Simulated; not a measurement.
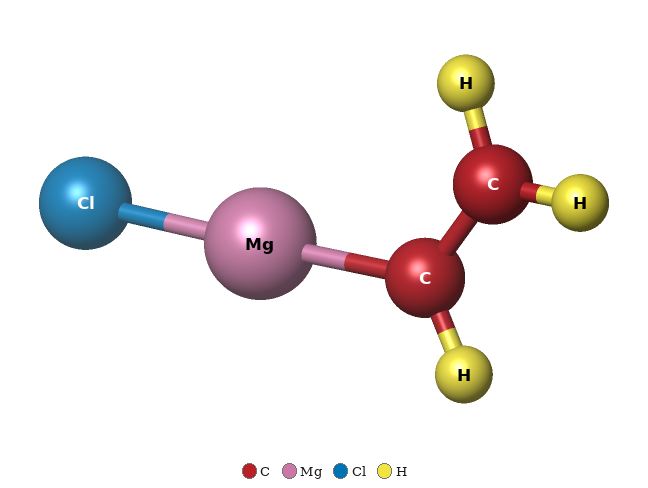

A ball-and-stick model of a molecule.

Which formula does it have?

C₂H₃ClMg, 7 atoms: 2 carbon, 3 hydrogen, 1 chlorine and 1 magnesium.

Count the bonded pairs by element.

3 C–H, 1 C–C, 1 C–Mg, 1 Cl–Mg. Sticks follow a distance rule.

The parts below concern this one geometry. Atoms keep their numbers from picture to picture. Computed geometry: PBE0-D4/def2-TZVP optimisation. No frequency run is at hand to confirm it as a minimum.

Geometry

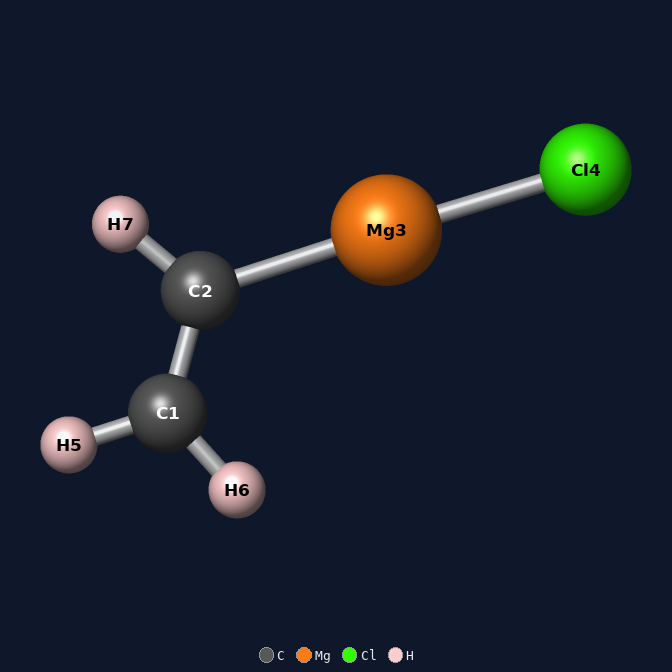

Numbered structure. No frequency run is at hand to confirm it as a minimum.

Give the bond lengths.

| bond | length (Å) |
| --- | --- |
| C1–C2 | 1.336 |
| C1–H5 | 1.090 |
| C1–H6 | 1.089 |
| C2–Mg3 | 2.057 |
| C2–H7 | 1.092 |
| Mg3–Cl4 | 2.189 |

Electronic properties

No frequency run is at hand to confirm it as a minimum. Level of theory: RKS PBE0-D4/def2-TZVPP.

Computed properties:

- HOMO energy (Kohn–Sham orbital): −7.64 eV
- LUMO energy (Kohn–Sham orbital): −1.08 eV
- HOMO–LUMO gap: 6.56 eV
- dispersion correction: −9.0 kJ/mol

Dipole moment

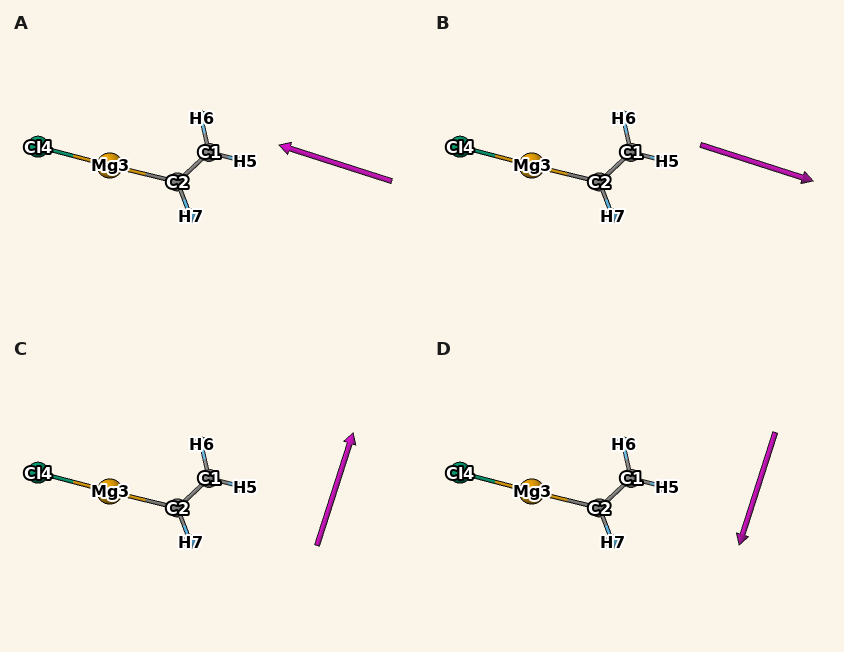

The same molecule four times, each with an arrow. No frequency run is at hand to confirm it as a minimum. Level of theory: RKS PBE0-D4/def2-TZVP.

Which arrow points along the dipole moment, from the negative to the positive end?

B. The dipole moment is 2.08 D; it points from the side of Cl4 to the side of H5 (the outermost atoms at the two ends).

Charges

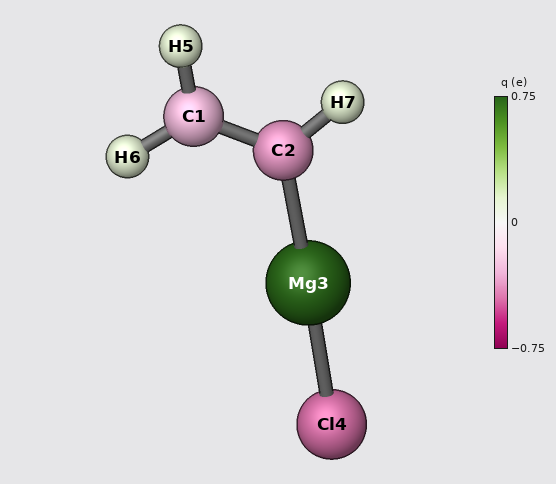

Atoms are coloured by their Mulliken charges. No frequency run is at hand to confirm it as a minimum. Level of theory: RKS PBE0-D4/def2-TZVP.

Which atom carries the highest charge (most positive or least negative)?

Mg3 (0.73 e).

And the lowest?

Cl4 (−0.45 e).

List the Mulliken charges.

| atom | value (e) |
| --- | --- |
| C1 | −0.28 |
| C2 | −0.37 |
| Mg3 | 0.73 |
| Cl4 | −0.45 |
| H5 | 0.12 |
| H6 | 0.12 |
| H7 | 0.13 |

Mulliken values depend strongly on the basis set and can even reverse the polarity of a bond.

Wall times with 7 atoms in the input: PBE0-D4/def2-TZVPP, 2.6 s; PBE0-D4/def2-TZVP, 25 s. They ran on 2 threads of Arm Neoverse V1. Launch command: `dft run in.yaml --threads 2 --pin off --events-out ev --progress --plain --max-ram 4352MiB`. The times give a sense of scale, and aren't a controlled comparison. The hosts were shared with other jobs. The program was a development build.
